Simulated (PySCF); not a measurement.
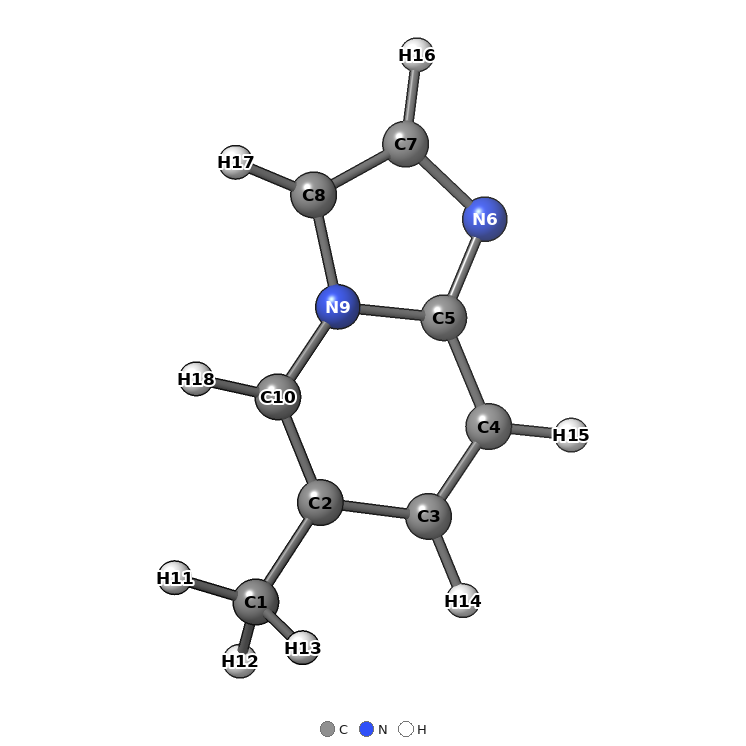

The atoms are numbered. Computed geometry: PBE0-D3(BJ)/def2-SVP optimisation. No frequency run is at hand to confirm it as a minimum.

What are the angles C2–C1–H12, C2–C3–C4, C2–C3–H14, C3–C4–H15, C4–C5–N6, C4–C5–N9, C5–C4–H15, C5–N6–C7, N6–C5–N9, C7–C8–N9, C7–C8–H17, N9–C8–H17?

| angle | degrees |
| --- | --- |
| C2–C1–H12 | 111.0 |
| C2–C3–C4 | 121.2 |
| C2–C3–H14 | 118.8 |
| C3–C4–H15 | 122.5 |
| C4–C5–N6 | 131.0 |
| C4–C5–N9 | 117.8 |
| C5–C4–H15 | 117.8 |
| C5–N6–C7 | 105.3 |
| N6–C5–N9 | 111.2 |
| C7–C8–N9 | 105.1 |
| C7–C8–H17 | 132.6 |
| N9–C8–H17 | 122.2 |

Cost: the PBE0-D3(BJ)/def2-SVP geometry optimisation behind this (18 atoms in its input) needed 2.8 min of wall time on one thread (processor not recorded).
